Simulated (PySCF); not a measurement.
Input file:

```
{"job": {"kind": "nmr", "xc": "PBE0", "basis": "pcSseg-1", "pop": false}, "charge": 0, "multiplicity": 1}
O      1.750900    -1.232300     0.870600
C      1.120100    -0.247100     0.616200
O      1.803900     0.881100     0.323400
C     -0.314200    -0.115200     0.405600
C     -0.889600     0.994600    -0.165200
C     -2.265900     0.781800    -0.215200
O     -2.505200    -0.382300     0.320800
C     -1.381500    -1.008200     0.679500
H      2.760500     0.686500     0.319100
H     -0.394600     1.847200    -0.579500
H     -3.108200     1.355600    -0.588000
H     -1.305900    -2.011000     1.038400
```

Launched as:

```sh
OMP_NUM_THREADS=1 python probes_run.py task.json out
```

Geometry: GFN2-xTB, MD frame at 250 fs, 300 K.

Theory: PBE0/pcSseg-1, SCF density, gas phase, non-relativistic (PySCF).

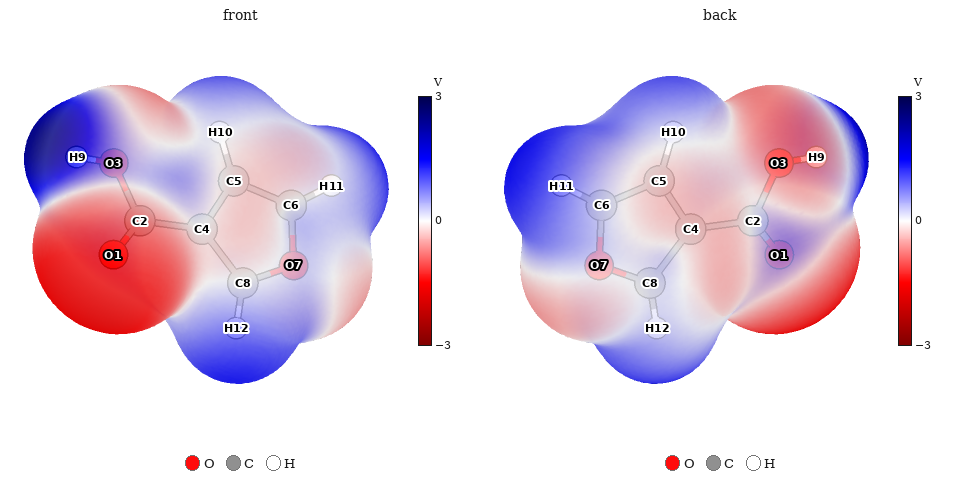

C5H4O3. The molecular electrostatic potential painted on the density surface at 0.002 e/bohr³, seen from the front and from behind; the colour scale runs from red (negative) to blue (positive).

Q: Describe the electrostatic potential map.

A: The most negative region (about −1.7 V) lies over O1, the most positive (about +2.5 V) over H9. O1 is a likely acceptor of a hydrogen bond.

Run time: the PBE0/pcSseg-1 NMR shielding run behind this (12 atoms in its input) took 12 s of wall time on one thread of AMD EPYC 9R45, with a peak memory of 0.72 GiB. The host was shared with other jobs, which can slow a run.
